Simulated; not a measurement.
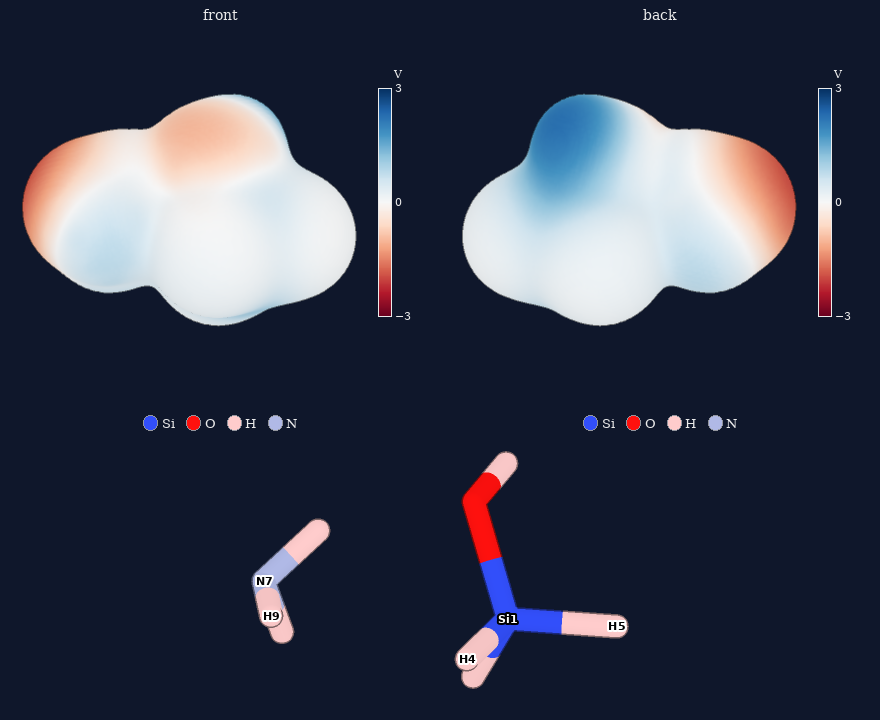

H4OSi···NH3. The molecular electrostatic potential painted on the density surface at 0.001 e/bohr³, seen from the front and from behind; the colour scale runs from red (negative) to blue (positive). The bare structure is drawn below in the same view.

These are results of RKS PBE-D4/def2-SVP, not measurements.

```yaml
atoms:
  - { symbol: Si, position_ang: [-0.2100, 0.2415, 0.0146] }
  - { symbol: O, position_ang: [-0.1729, 0.1876, 1.7045] }
  - { symbol: H, position_ang: [-1.0446, 0.2402, 2.1343] }
  - { symbol: H, position_ang: [1.2042, 0.4347, -0.4348] }
  - { symbol: H, position_ang: [-1.0472, 1.4063, -0.4530] }
  - { symbol: H, position_ang: [-0.7862, -1.0071, -0.6025] }
  - { symbol: N, position_ang: [1.5405, -2.3928, 1.3471] }
  - { symbol: H, position_ang: [0.9039, -2.7657, 0.6299] }
  - { symbol: H, position_ang: [2.2621, -1.8768, 0.8259] }
  - { symbol: H, position_ang: [0.9993, -1.6694, 1.8434] }
```

Q: Where is the surface potential most negative and most positive?

A: The most negative region (about −1.9 V) lies over N7, the most positive (about +2.2 V) over H3. N7 is a likely acceptor of a hydrogen bond.

Timing: the PBE-D4/def2-SVP relaxation behind this (10 atoms in its input) took 35 s of wall time on one thread of Arm Neoverse N1, with a peak memory of 0.12 GiB. Command: `dft run input.yaml --threads 1 --pin off --max-ram 2048MiB --backend cpu --events-out ev --progress --plain --runs-dir out`. The host was shared, and the program was a development build.
